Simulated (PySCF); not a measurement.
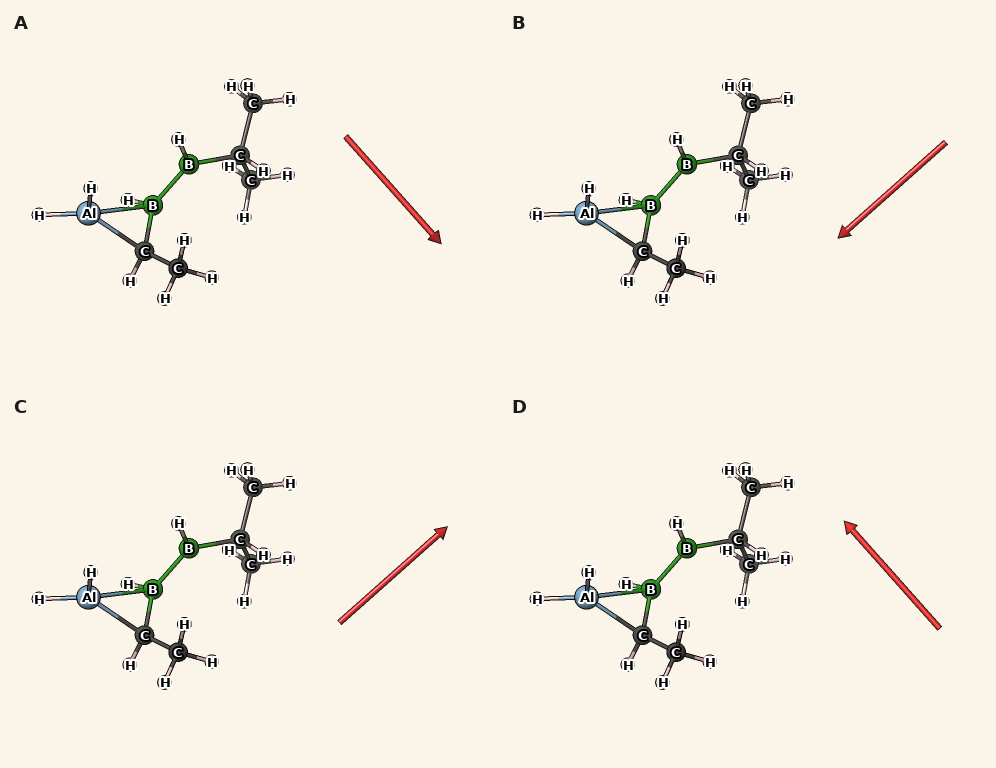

The same molecule four times, each with an arrow. The geometry was computed by an optimisation with GFN2-xTB. No frequency run is at hand to confirm it as a minimum. Method: PBE0/pcSseg-1, gas phase (PySCF 2.14.0).

Which arrow points along the dipole moment, from the negative to the positive end?

Answer. A. The dipole moment is 1.21 D.

The geometry is semi-empirical. Around Al, B such bond lengths and angles can be off by a tenth of an ångström or more and by several degrees, and values that hang on the shape move with them.

Run time: the PBE0/pcSseg-1 NMR shielding run behind this (23 atoms in its input) took 92 s on one thread of Arm Neoverse N1, with a peak memory of 1.1 GiB. The host was shared with other jobs.
